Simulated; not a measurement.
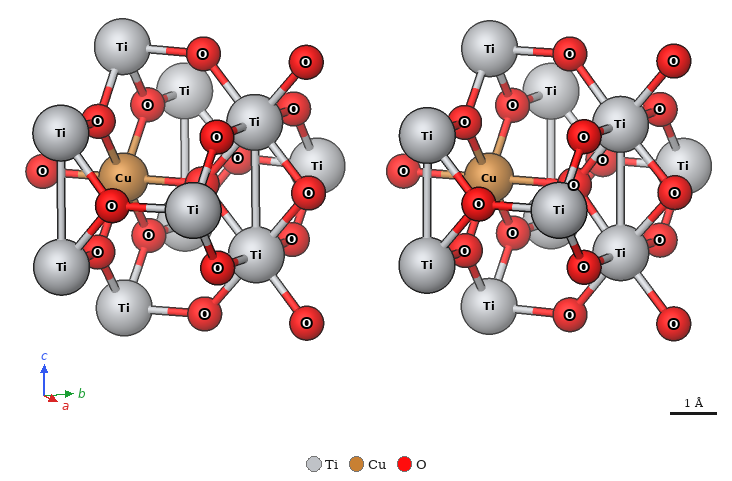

Two geometries of a defect cell of composition Ti23CuO48 (cell charge −1), drawn at one scale. One is the start of a relaxation, the other its converged end. A ball-and-stick model of the atoms within 4.2 Å of the atom that moves most (axes of the cell of the calculation (origin shifted)), seen slightly off an axis.

Level of theory: DFT, PBEsol, PAW, plane waves. Settings: plane-wave cutoff 420 eV; k-point mesh 1 × 1 × 1; mesh shifted by (0.25, 0.25, 0.25); no spin polarisation; atoms relaxed in a fixed cell; force threshold 0.03 eV/Å; at most 80 steps.

Question: Which of the two is the end point?

Answer: The right one is the relaxed one. An O atom moves most: 0.15 Å along [1 1 0]. By element the largest moves are O 0.15 Å, Ti 0.07 Å, Cu 0.01 Å. The cell stays as it was. Near-neighbour distances that change, for instance: Cu–O 1.932 → 2.096 Å, O–Ti 2.007 → 1.844 Å, O–Ti 1.960 → 1.836 Å, Cu–O 1.983 → 2.097 Å. Bond angles that change, for instance: Ti–O–Ti 97.3° → 103.8°, Ti–O–Cu 131.5° → 128.0°, Ti–O–Cu 131.2° → 128.3°. After 9 geometry steps the energy has fallen by 1.120 eV per cell of the calculation. Largest force component: 2.2 eV/Å at the start, 0.027 eV/Å at the end.

Limits of the set-up: the cell is charged, on a uniform background, and energies carry no finite-size correction.

Timing: the PBEsol relaxation behind this (72 atoms in its input) needed 1.9 min on 7 threads of Arm Neoverse V2. The host was shared, and the program was a development build.
